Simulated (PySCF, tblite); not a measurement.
# C₄H₂S: tautomers

Wanted: tautomers for C₄H₂S (`C#CC=C=S`).

Programs: tblite 0.8.0 and PySCF 2.14.0, with routines of our own; each step states its level. All values are computed. Atoms count from 0.

## 1. The system as given

7 atoms, charge 0, multiplicity 1; geometry from: start built from the parent or by distance geometry.

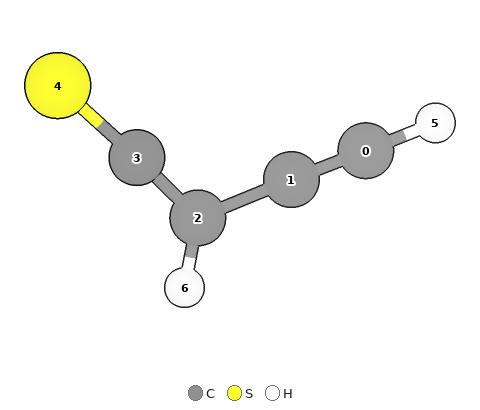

The starting geometry (carbon grey, sulfur yellow, hydrogen white).

## 2. Relaxing the molecule with GFN2-xTB

What the job is given:

```
{"job": {"kind": "relax", "xc": "GFN2-xTB", "basis": "xTB"}, "charge": 0, "multiplicity": 1}
C     -1.839400     0.286700    -0.423300
C     -0.790500    -0.101600    -0.073400
C      0.528200    -0.619100     0.375700
C      1.524300     0.182200     0.110600
S      2.789800     1.154300    -0.138700
H     -2.823400     0.663200    -0.746100
H      0.617600    -1.555800     0.841100
```

On the command line:

```bash
> OMP_NUM_THREADS=1 python redox_run.py task.json out
```

This one command runs all jobs of the session in turn.

Log:

```text
step      E/eV     max force
  0    -345.08762    5.180
  1    -344.75412   10.340
  2    -345.34957    1.146
  3    -345.36894    1.048
  4    -345.38625    0.879
  5    -345.39374    0.206
  6    -345.39469    0.101
  7    -345.39543    0.119
  8    -345.39613    0.132
  9    -345.39674    0.076
 10    -345.39704    0.069
 11    -345.39729    0.069
 12    -345.39772    0.099
 13    -345.39848    0.142
 14    -345.39946    0.139
 15    -345.40029    0.090
 16    -345.40077    0.073
 17    -345.40118    0.097
 18    -345.40182    0.132
 19    -345.40257    0.138
 20    -345.40312    0.109
 21    -345.40346    0.092
 22    -345.40377    0.089
 23    -345.40408    0.081
 24    -345.40435    0.052
 25    -345.40447    0.028
 26    -345.40452    0.023
 27    -345.40457    0.034
 28    -345.40466    0.043
 29    -345.40474    0.036
 30    -345.40478    0.013
 31    -345.40478    0.003
```

Along the way: (the energy doesn't fall at every step)

```csv
step,energy from step 0 (eV),largest force (eV/Å)
0,0.0000,5.1797
1,0.3335,10.3403
2,-0.2620,1.1457
3,-0.2813,1.0484
4,-0.2986,0.8788
5,-0.3061,0.2055
6,-0.3071,0.1014
7,-0.3078,0.1186
8,-0.3085,0.1316
9,-0.3091,0.0764
10,-0.3094,0.0690
11,-0.3097,0.0686
12,-0.3101,0.0987
13,-0.3109,0.1416
14,-0.3118,0.1386
15,-0.3127,0.0904
16,-0.3132,0.0729
17,-0.3136,0.0967
18,-0.3142,0.1319
19,-0.3150,0.1376
20,-0.3155,0.1094
21,-0.3158,0.0918
22,-0.3161,0.0886
23,-0.3165,0.0809
24,-0.3167,0.0516
25,-0.3168,0.0275
26,-0.3169,0.0226
27,-0.3169,0.0338
28,-0.3170,0.0432
29,-0.3171,0.0356
30,-0.3172,0.0133
31,-0.3172,0.0030
```

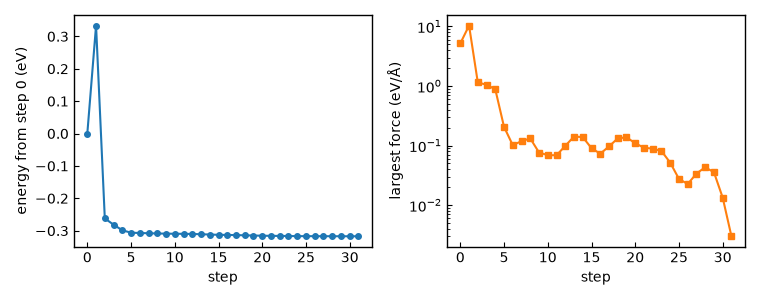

Energy and force, step by step.

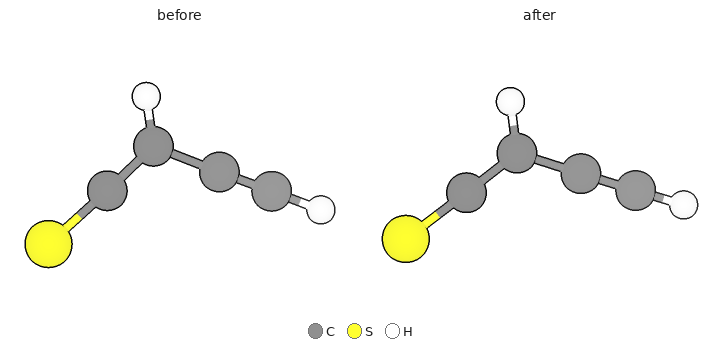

The geometry before (left) and after (right).

Distances of close pairs at the start and the end, largest changes first:

```csv
bond,before (Å),after (Å),change (Å)
C1–C2,1.486,1.408,-0.078
C3–S4,1.615,1.553,-0.062
C0–H5,1.102,1.048,-0.054
C2–H6,1.050,1.083,+0.034
C0–C1,1.172,1.201,+0.029
C2–C3,1.306,1.307,+0.001
```

The next job starts from the end point, and lists it.

## 3. Vibrational analysis with GFN2-xTB

What the job is given:

```
{"job": {"kind": "ir", "xc": "GFN2-xTB", "basis": "xTB"}, "charge": 0, "multiplicity": 1}
C     -1.886417     0.262178    -0.414303
C     -0.785251    -0.083963    -0.083109
C      0.499923    -0.503447     0.311381
C      1.579583     0.209362     0.126985
S      2.875115     1.040510    -0.082623
H     -2.850136     0.557723    -0.702311
H      0.573852    -1.472555     0.789825
```

Log:

```text
mode    cm-1     km/mol
  1      90.7      0.11
  2     281.3      0.05
  3     295.4      0.19
  4     296.9      0.56
  5     490.1      5.62
  6     561.0     47.42
  7     647.9      0.48
  8     649.6     15.42
  9     842.8     10.55
 10    1042.5      3.14
 11    1194.7      2.82
 12    1862.6    493.00
 13    2252.2     20.58
 14    3013.1      2.56
 15    3401.5     17.20
ZPE 101.218  H(298)-E 118.610  G(298)-E 25.060 kJ/mol  S 313.77 J/(mol K)
```

Hardware: 1 thread of Intel Xeon Platinum 8259CL at 2.50GHz, shared host.

Which atoms move in the most intense modes:

```csv
cm⁻¹,km/mol,atoms
490,5.6,"C3 43 %, C1 28 %, S4 11 %, C0 10 %"
561,47.4,"H5 49 %, H6 33 %"
650,15.4,"H5 82 %, C0 12 %"
843,10.6,"C2 48 %, S4 26 %"
1042,3.1,"H6 59 %, C2 16 %, C0 12 %"
1863,493.0,"C3 67 %, C2 29 %"
2252,20.6,"C1 59 %, C0 31 %"
3402,17.2,"H5 87 %, C0 13 %"
```

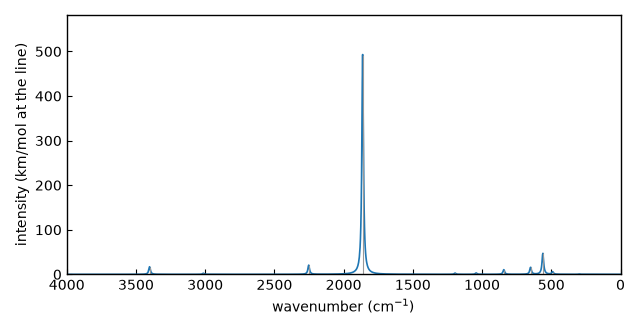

The infrared spectrum from these modes, unscaled. Lines are broadened to a width of 14 cm⁻¹ (Lorentzian).

## 4. Optimising the geometry at PBE0-D3(BJ)/def2-SVP

Settings changed since step 3:

```diff
@@ -1,2 +1,2 @@
-{"job": {"kind": "ir", "xc": "GFN2-xTB", "basis": "xTB"}, "charge": 0, "multiplicity": 1}
+{"job": {"xc": "PBE0", "basis": "def2-SVP", "d3": "d3bj", "grid": 1, "kind": "geom"}, "charge": 0, "multiplicity": 1}
 C     -1.886417     0.262178    -0.414303
```

Log:

```text
step   0  E = -551.13405657  max force = 0.023158
step   1  E = -551.13580911  max force = 0.002991
step   2  E = -551.13582700  max force = 0.000282
step   3  E = -551.13582802  max force = 0.000265
optimisation converged
```

It took 14 s on 1 thread of Intel Xeon Platinum 8259CL at 2.50GHz, shared host.

Along the way:

```csv
step,energy from step 0 (eV),largest force component (eV/Å)
0,0.0000,1.1908
1,-0.0477,0.1538
2,-0.0482,0.0145
3,-0.0482,0.0136
```

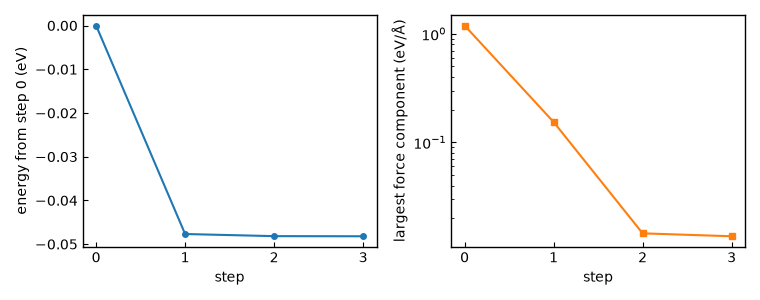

Energy and force, step by step.

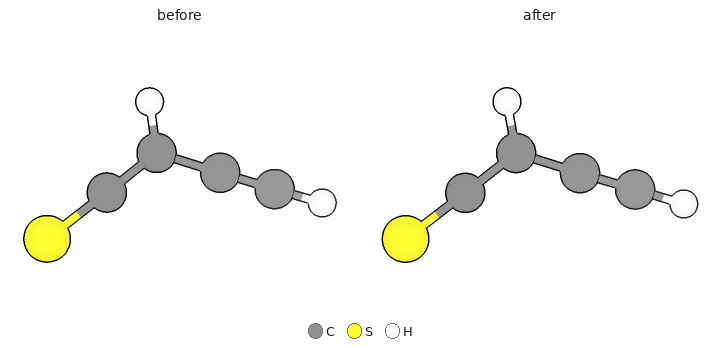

The geometry before (left) and after (right).

Close pairs (by a distance rule), those that changed most:

```csv
bond,before (Å),after (Å),change (Å)
C0–H5,1.048,1.074,+0.026
C2–C3,1.307,1.327,+0.020
C2–H6,1.083,1.099,+0.015
C0–C1,1.201,1.214,+0.013
C1–C2,1.408,1.417,+0.009
C3–S4,1.553,1.551,-0.003
```

The next job starts from the end point, and lists it.

```csv
at the end point,value
point group (found at 0.08 Å tolerance),Cs
"rotational constants (GHz, main isotopes)","23.647, 1.738, 1.619"
dipole moment (D),0.43
```

## 5. Harmonic vibrations (C4H2S): PBE0-D3(BJ)/def2-SVP

What the job is given:

```
{"job": {"xc": "PBE0", "basis": "def2-SVP", "d3": "d3bj", "grid": 2, "kind": "hessian"}, "charge": 0, "multiplicity": 1}
C     -1.909422     0.264271    -0.421371
C     -0.795153    -0.081728    -0.085292
C      0.496291    -0.505824     0.314997
C      1.597931     0.209975     0.128521
S      2.893181     1.035566    -0.085795
H     -2.894545     0.571399    -0.718671
H      0.615258    -1.479711     0.809297
```

Log:

```text
coarse grid: 7208 points
cycle   1  E = -551.0434259673  dE =  7.188e-01  |g| = 3.297e-01  |ddm| = 3.265e+00
cycle   2  E = -551.0083130739  dE =  3.511e-02  |g| = 4.800e-01  |ddm| = 8.950e-01
cycle   3  E = -551.0712571286  dE = -6.294e-02  |g| = 1.145e-01  |ddm| = 5.594e-01
cycle   4  E = -551.0741650185  dE = -2.908e-03  |g| = 5.469e-02  |ddm| = 1.442e-01
cycle   5  E = -551.0749561289  dE = -7.911e-04  |g| = 1.897e-02  |ddm| = 6.947e-02
cycle   6  E = -551.0750536183  dE = -9.749e-05  |g| = 4.211e-03  |ddm| = 2.154e-02
cycle   7  E = -551.0750585370  dE = -4.919e-06  |g| = 1.620e-03  |ddm| = 6.134e-03
final grid: 67328 points
cycle   8  E = -551.1358025645  dE =  1.011e-05  |g| = 1.020e-02  |ddm| = 2.390e-02
cycle   9  E = -551.1356908337  dE =  1.117e-04  |g| = 2.142e-02  |ddm| = 3.323e-02
cycle  10  E = -551.1358330033  dE = -1.422e-04  |g| = 2.268e-03  |ddm| = 2.346e-02
cycle  11  E = -551.1358343902  dE = -1.387e-06  |g| = 4.533e-04  |ddm| = 2.175e-03
cycle  12  E = -551.1358344426  dE = -5.234e-08  |g| = 1.215e-04  |ddm| = 4.860e-04
cycle  13  E = -551.1358344467  dE = -4.152e-09  |g| = 4.716e-05  |ddm| = 1.939e-04
cycle  14  E = -551.1358344473  dE = -6.338e-10  |g| = 1.026e-05  |ddm| = 5.700e-05
cycle  15  E = -551.1358344474  dE = -3.229e-11  |g| = 1.990e-06  |ddm| = 1.514e-05
converged SCF energy = -551.1358344474

mode    cm-1
  1     108.5
  2     359.5
  3     368.3
  4     399.6
  5     559.3
  6     627.8
  7     682.8
  8     720.2
  9     857.3
 10    1060.4
 11    1268.7
 12    1860.3
 13    2231.3
 14    3155.9
 15    3493.5
ZPE 106.188  H(298)-E 122.355  G(298)-E 31.029 kJ/mol  S 306.31 J/(mol K)
```

Run time: 79 s. Hardware: 1 thread of Intel Xeon Platinum 8259CL at 2.50GHz, shared host; peak memory 1.3 GiB.

Zero-point energy 106.19 kJ/mol (xTB gave 101.22).

## 6. Single point (C₄H₂S): wB97X-D3(BJ)/def2-TZVP

Geometry: PBE0-D3(BJ)/def2-SVP.

Settings changed since step 5:

```diff
@@ -1,2 +1,2 @@
-{"job": {"xc": "PBE0", "basis": "def2-SVP", "d3": "d3bj", "grid": 2, "kind": "hessian"}, "charge": 0, "multiplicity": 1}
+{"job": {"kind": "sp", "xc": "wB97X", "basis": "def2-TZVP", "d3": "d3bj", "grid": 2}, "charge": 0, "multiplicity": 1}
 C     -1.909422     0.264271    -0.421371
```

Log:

```text
coarse grid: 7208 points
cycle   1  E = -551.7849080133  dE =  8.742e-01  |g| = 4.190e-01  |ddm| = 2.647e+00
cycle   2  E = -551.7760640941  dE =  8.844e-03  |g| = 5.092e-01  |ddm| = 7.203e-01
cycle   3  E = -551.8381634919  dE = -6.210e-02  |g| = 5.854e-02  |ddm| = 3.431e-01
cycle   4  E = -551.8390481285  dE = -8.846e-04  |g| = 3.591e-02  |ddm| = 1.049e-01
cycle   5  E = -551.8394121787  dE = -3.641e-04  |g| = 1.342e-02  |ddm| = 3.960e-02
cycle   6  E = -551.8394791330  dE = -6.695e-05  |g| = 4.135e-03  |ddm| = 1.586e-02
cycle   7  E = -551.8394975282  dE = -1.840e-05  |g| = 1.931e-03  |ddm| = 1.101e-02
cycle   8  E = -551.8395018157  dE = -4.288e-06  |g| = 6.202e-04  |ddm| = 5.941e-03
final grid: 67328 points
cycle   9  E = -551.8322869137  dE = -2.172e-05  |g| = 2.537e-03  |ddm| = 6.765e-02
cycle  10  E = -551.8322866588  dE =  2.550e-07  |g| = 2.777e-03  |ddm| = 4.863e-03
cycle  11  E = -551.8322884506  dE = -1.792e-06  |g| = 3.282e-04  |ddm| = 2.146e-03
cycle  12  E = -551.8322884731  dE = -2.256e-08  |g| = 2.230e-04  |ddm| = 5.031e-04
cycle  13  E = -551.8322884856  dE = -1.243e-08  |g| = 5.322e-05  |ddm| = 1.949e-04
cycle  14  E = -551.8322884865  dE = -9.502e-10  |g| = 1.872e-05  |ddm| = 6.921e-05
converged SCF energy = -551.8322884865
```

Run time: 8.6 s. Hardware: 1 thread of Intel Xeon Platinum 8259CL at 2.50GHz, shared host.

## 7. Single point (C4H2S): wB97X-D3(BJ)/def2-TZVP in acetonitrile

Geometry: PBE0-D3(BJ)/def2-SVP.

Settings changed since step 6:

```diff
@@ -1,2 +1,2 @@
-{"job": {"kind": "sp", "xc": "wB97X", "basis": "def2-TZVP", "d3": "d3bj", "grid": 2}, "charge": 0, "multiplicity": 1}
+{"job": {"kind": "sp", "xc": "wB97X", "basis": "def2-TZVP", "d3": "d3bj", "grid": 2, "solvent": "acetonitrile"}, "charge": 0, "multiplicity": 1}
 C     -1.909422     0.264271    -0.421371
```

Log:

```text
final grid: 67328 points
cycle   1  E = -551.8375836555  dE = -4.898e-04  |g| = 1.114e-02  |ddm| = 1.751e-01
cycle   2  E = -551.8376291246  dE = -4.547e-05  |g| = 6.498e-03  |ddm| = 4.659e-02
cycle   3  E = -551.8376400050  dE = -1.088e-05  |g| = 2.347e-03  |ddm| = 9.754e-03
cycle   4  E = -551.8376418965  dE = -1.892e-06  |g| = 1.398e-03  |ddm| = 6.352e-03
cycle   5  E = -551.8376424549  dE = -5.584e-07  |g| = 1.500e-04  |ddm| = 2.615e-03
cycle   6  E = -551.8376424643  dE = -9.377e-09  |g| = 4.303e-05  |ddm| = 4.568e-04
converged SCF energy = -551.8376424643
```

Wall time 6.2 s (1 thread of Intel Xeon Platinum 8259CL at 2.50GHz, shared host).

## 8. Single point (C₄H₂S): wB97X-D3(BJ)/def2-TZVP in chloroform

Geometry: PBE0-D3(BJ)/def2-SVP.

Settings changed since step 7:

```diff
@@ -1,2 +1,2 @@
-{"job": {"kind": "sp", "xc": "wB97X", "basis": "def2-TZVP", "d3": "d3bj", "grid": 2, "solvent": "acetonitrile"}, "charge": 0, "multiplicity": 1}
+{"job": {"kind": "sp", "xc": "wB97X", "basis": "def2-TZVP", "d3": "d3bj", "grid": 2, "solvent": "chloroform"}, "charge": 0, "multiplicity": 1}
 C     -1.909422     0.264271    -0.421371
```

Log:

```text
final grid: 67328 points
cycle   1  E = -551.8360877586  dE = -2.583e-04  |g| = 8.244e-03  |ddm| = 1.283e-01
cycle   2  E = -551.8361100573  dE = -2.230e-05  |g| = 4.999e-03  |ddm| = 2.974e-02
cycle   3  E = -551.8361162413  dE = -6.184e-06  |g| = 1.666e-03  |ddm| = 6.579e-03
cycle   4  E = -551.8361170983  dE = -8.570e-07  |g| = 1.024e-03  |ddm| = 3.684e-03
cycle   5  E = -551.8361173994  dE = -3.012e-07  |g| = 1.134e-04  |ddm| = 1.803e-03
cycle   6  E = -551.8361174046  dE = -5.136e-09  |g| = 3.269e-05  |ddm| = 3.207e-04
converged SCF energy = -551.8361174046
```

Wall time 6.4 s (1 thread of Intel Xeon Platinum 8259CL at 2.50GHz, shared host).

## 9. Geometry optimisation with GFN2-xTB

This step treats C4H2S, `C#CC#CS`.

What the job is given:

```
{"job": {"kind": "relax", "xc": "GFN2-xTB", "basis": "xTB"}, "charge": 0, "multiplicity": 1}
C      2.619600     0.345100    -0.048100
C      1.401700     0.102200    -0.049400
C      0.038100    -0.192000     0.005400
C     -1.161600    -0.420700     0.004600
S     -2.900300    -0.813500     0.091600
H      3.621800     0.578800    -0.075200
H     -3.612600     0.409900     0.017000
```

Log:

```text
step      E/eV     max force
  0    -344.59524    4.495
  1    -344.46862    8.504
  2    -344.76008    1.098
  3    -344.81029    1.475
  4    -344.90906    1.460
  5    -344.94740    0.920
  6    -344.98568    0.669
  7    -344.99366    0.442
  8    -345.00322    0.161
  9    -345.00446    0.135
 10    -345.00564    0.132
 11    -345.00685    0.137
 12    -345.00924    0.177
 13    -345.01150    0.149
 14    -345.01276    0.094
 15    -345.01315    0.074
 16    -345.01340    0.064
 17    -345.01372    0.072
 18    -345.01399    0.064
 19    -345.01412    0.030
 20    -345.01416    0.028
 21    -345.01419    0.025
 22    -345.01426    0.037
 23    -345.01439    0.053
 24    -345.01459    0.058
 25    -345.01477    0.038
 26    -345.01487    0.031
 27    -345.01492    0.029
 28    -345.01498    0.030
 29    -345.01508    0.041
 30    -345.01517    0.033
 31    -345.01521    0.013
 32    -345.01522    0.009
```

Hardware: 1 thread of Intel Xeon Platinum 8259CL at 2.50GHz, shared host.

The steps of the relaxation: (the energy doesn't fall at every step)

```csv
step,energy from step 0 (eV),largest force (eV/Å)
0,0.0000,4.4950
1,0.1266,8.5039
2,-0.1648,1.0983
3,-0.2151,1.4745
4,-0.3138,1.4603
5,-0.3522,0.9203
6,-0.3904,0.6689
7,-0.3984,0.4415
8,-0.4080,0.1605
9,-0.4092,0.1346
10,-0.4104,0.1316
11,-0.4116,0.1369
12,-0.4140,0.1766
13,-0.4163,0.1488
14,-0.4175,0.0944
15,-0.4179,0.0736
16,-0.4182,0.0638
17,-0.4185,0.0716
18,-0.4187,0.0638
19,-0.4189,0.0299
20,-0.4189,0.0283
21,-0.4189,0.0249
22,-0.4190,0.0374
23,-0.4192,0.0532
24,-0.4194,0.0578
25,-0.4195,0.0379
26,-0.4196,0.0311
27,-0.4197,0.0292
28,-0.4197,0.0302
29,-0.4198,0.0407
30,-0.4199,0.0326
31,-0.4200,0.0127
32,-0.4200,0.0085
```

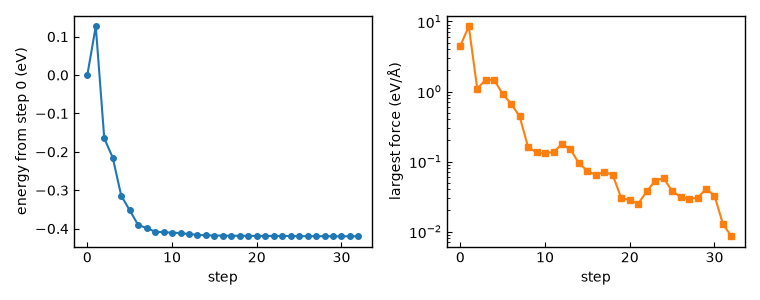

Energy and largest force along the relaxation.

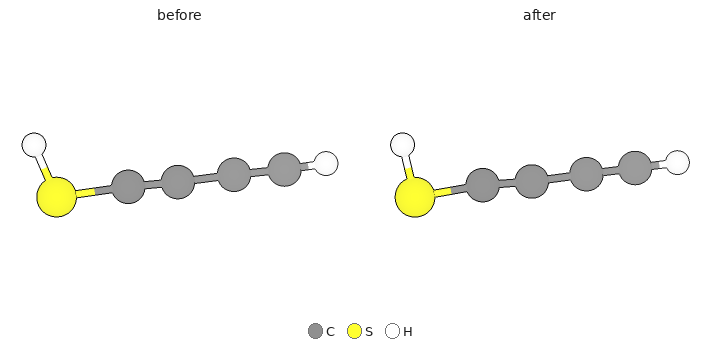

Before and after, at one scale.

Close pairs (by a distance rule), those that changed most:

```csv
bond,before (Å),after (Å),change (Å)
C3–S4,1.785,1.685,-0.100
S4–H6,1.418,1.339,-0.078
C1–C2,1.396,1.355,-0.041
C0–C1,1.242,1.205,-0.036
C0–H5,1.029,1.048,+0.019
C2–C3,1.221,1.212,-0.010
```

The end geometry stands in the next job.

## 10. Vibrational analysis with GFN2-xTB

What the job is given:

```
{"job": {"kind": "ir", "xc": "GFN2-xTB", "basis": "xTB"}, "charge": 0, "multiplicity": 1}
C      2.495000     0.349859    -0.057447
C      1.317139     0.095242    -0.027924
C     -0.004837    -0.199144     0.007707
C     -1.200314    -0.394654     0.028561
S     -2.826421    -0.833477     0.072471
H      3.518991     0.571565    -0.084897
H     -3.292890     0.420418     0.007373
```

Log:

```text
mode    cm-1     km/mol
  1     122.5      1.26
  2     124.6      0.33
  3     228.9      0.68
  4     240.6      0.13
  5     346.7      2.76
  6     377.0      1.01
  7     539.1      2.83
  8     616.9     18.44
  9     642.3     17.70
 10     866.8      7.66
 11    1099.2      7.60
 12    2197.0     13.12
 13    2282.5     67.69
 14    2352.9    138.51
 15    3405.9     16.17
ZPE 92.369  H(298)-E 111.914  G(298)-E 16.595 kJ/mol  S 319.70 J/(mol K)
```

Hardware: 1 thread of Intel Xeon Platinum 8259CL at 2.50GHz, shared host.

Which atoms move in the most intense modes:

```csv
cm⁻¹,km/mol,atoms
617,18.4,H5 83 %
642,17.7,"H5 82 %, C0 10 %"
867,7.7,H6 89 %
1099,7.6,"C3 38 %, C2 28 %, C0 20 %"
2197,13.1,"C1 40 %, C0 25 %, C3 18 %, C2 10 %"
2282,67.7,"C2 40 %, C3 25 %, C1 20 %"
2353,138.5,H6 90 %
3406,16.2,"H5 87 %, C0 12 %"
```

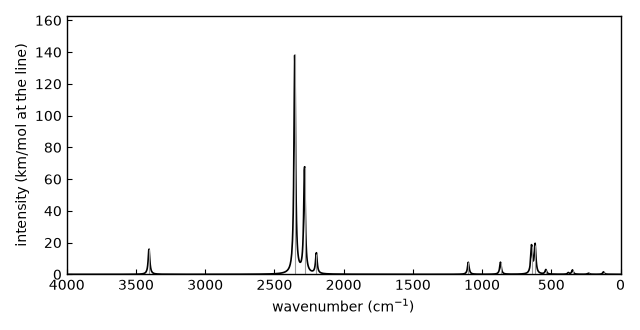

The infrared spectrum from these modes, unscaled. Lines are broadened to a width of 14 cm⁻¹ (Lorentzian).

(Continued in part 2 of 2.)
